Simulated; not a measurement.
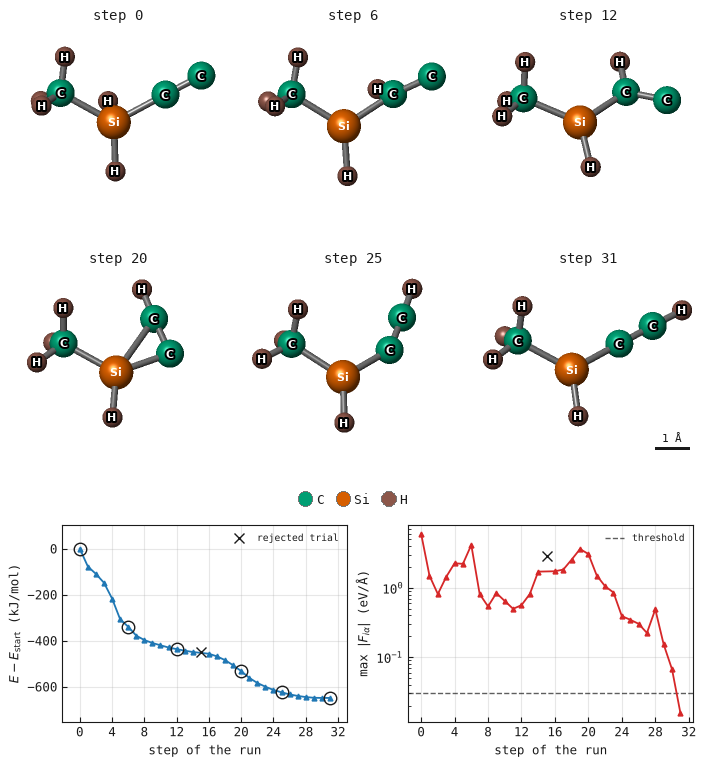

Frames of a relaxation of C3H5Si (charge +1), marked on the history of the run. The picture is a ball-and-stick view, seen face on.



These are results of an electronic-structure code, RKS PBE-D4/def2-SVP, not measurements.

The input:
```yaml
crystal:
  periodic: [false, false, false]
  atoms:
    - {symbol: C, position_ang: [0.209512, 1.597925, -2.105922]}
    - {symbol: C, position_ang: [0.356803, 0.993701, -1.067295]}
    - {symbol: Si, position_ang: [0.580531, 0.126446, 0.437499]}
    - {symbol: C, position_ang: [-0.582990, -1.133053, 1.023279]}
    - {symbol: H, position_ang: [0.810264, -1.023605, -0.363129]}
    - {symbol: H, position_ang: [1.777420, 0.473521, 1.219705]}
    - {symbol: H, position_ang: [-1.406514, -1.292599, 0.327261]}
    - {symbol: H, position_ang: [-0.040773, -2.072799, 1.188695]}
    - {symbol: H, position_ang: [-0.973956, -0.826806, 2.002469]}
basis:
  gaussian: {orbitals: def2-SVP}
total_charge: 1
hamiltonian: {xc: pbe, dispersion: d4}
relax: {f_tol: 0.03, max_steps: 250}
```

Launched with:
```bash
dft run in.yaml --threads 2 --pin off --events-out ev --progress --plain --max-ram 4352MiB
```

> What happens along the run?

Over 30 accepted moves (31 points after the start) the energy falls by 649.4 kJ/mol. Largest force component: 6 eV/Å at the start, 0.016 eV/Å at the end. The line search rejected the trial step at point 15 of the run, counted from 0. H5 moves most after the best rigid fit: 3.27 Å. Largest moves by element: H 3.27 Å, C 1.84 Å, Si 0.44 Å. Near-neighbour distances that change, for instance: Si3–H5 1.420 → 4.095 Å, C2–Si3 1.751 → 3.005 Å, C1–Si3 2.962 → 1.771 Å, C2–H5 2.184 → 1.090 Å. New bonds form: C1–Si3 (2.96 → 1.77 Å), C2–H5 (2.18 → 1.09 Å). Bonds break: C2–Si3 (1.75 → 3.01 Å), Si3–H5 (1.42 → 4.09 Å). Among the angles between lasting bonds that change: H7–C4–H8 110.1° → 106.3°, Si3–C4–H9 108.9° → 111.9°, H8–C4–H9 106.3° → 109.2°. Among other motions, groups turn about Si3–C4 by about 50°. The run took about 50 core-seconds on a shared host. From step 0 to 6: H5 moves most (1.09 Å), energy −339.7 kJ/mol. From step 6 to 12: C and H atoms move most (0.84 Å), energy −97.3 kJ/mol. From step 12 to 20: C1 moves most (0.88 Å), energy −95.6 kJ/mol. From step 20 to 25: H5 moves most (0.95 Å), energy −92.4 kJ/mol. From step 25 to 31: H5 moves most (0.91 Å), energy −24.4 kJ/mol.

```
step  E − E(0), kJ/mol  largest force component, eV/Å  note
   0              0.00                         6.0453      
   1            -77.70                         1.5016      
   2           -109.82                         0.8149      
   3           -148.61                         1.4400      
   4           -216.90                         2.2645      
   5           -307.01                         2.2213      
   6           -339.73                         4.1623      
   7           -378.40                         0.8157      
   8           -397.52                         0.5397      
   9           -410.38                         0.8421      
  10           -420.37                         0.6471      
  11           -429.91                         0.4988      
  12           -437.04                         0.5630      
  13           -443.67                         0.8172      
  14           -449.63                         1.7154      
  16           -457.11                         1.7376      
  17           -468.62                         1.8359      
  18           -484.80                         2.5591      
  19           -507.09                         3.6323      
  20           -532.62                         3.0835      
  21           -562.20                         1.5087      
  22           -584.07                         1.0552      
  23           -600.59                         0.8573      
  24           -614.51                         0.3915      
  25           -624.99                         0.3473      
  27           -640.67                         0.2239      
  28           -645.44                         0.4904      
  29           -648.66                         0.1532      
  30           -649.27                         0.0670      
  31           -649.36                         0.0157
```

Hardware: 2 threads of Intel Xeon at 2.3 GHz. The machine was shared with other jobs. The program was a development build.
